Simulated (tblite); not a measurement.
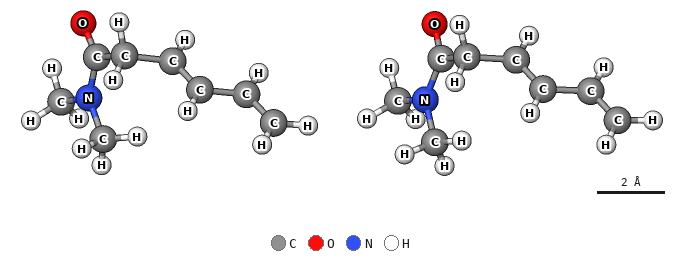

Two geometries of C$_{8}$H$_{13}$NO, drawn at one scale. One is the start of a relaxation, the other its converged end. The picture is a ball-and-stick view, seen at a tilt.

These are results of tblite 0.8.0, GFN2-xTB geometry optimisation, gas phase, not measurements. 

> Which geometry has the lower energy?

The left one is the relaxed one. The largest moves after the best rigid fit, 0.63 Å, are those of H atoms. By element the largest moves are H 0.63 Å, O 0.37 Å, C 0.27 Å, N 0.12 Å. Among the contacts that change: C–N 1.399 → 1.353 Å, C–C 1.514 → 1.494 Å, C–O 1.235 → 1.216 Å, C–C 1.463 → 1.445 Å. Among the angles between lasting bonds that change: N–C–H 113.3° → 108.0°, H–C–H 105.9° → 108.9°, N–C–H 108.7° → 111.6°. Groups turn about C–N by about 25°. The energy falls by 16.8 kJ/mol in 88 geometry steps. The run took 1.1 s on 1 thread of Arm Neoverse N1 (shared host).
